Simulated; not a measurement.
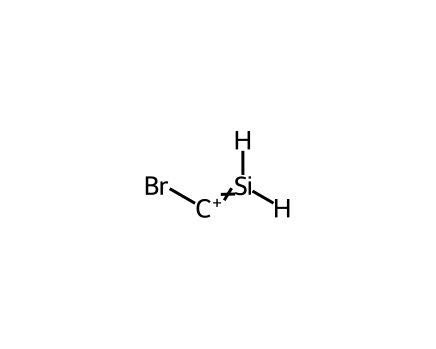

State: charge +1, singlet. The computed structure is the end point of a PBE0-D4/def2-TZVP optimisation. No frequency run is at hand to confirm it as a minimum. Level of theory: RKS PBE0-D4/def2-TZVPP.

Estimate the HOMO energy (Kohn–Sham orbital).

−12.47 eV.

What is the HOMO–LUMO gap?

2.62 eV.

The PBE0-D4/def2-TZVPP run behind this (5 atoms in its input) took 2.8 s of wall time on 2 threads of Intel Xeon Platinum 8259CL. The host was shared, and the program was a development build.
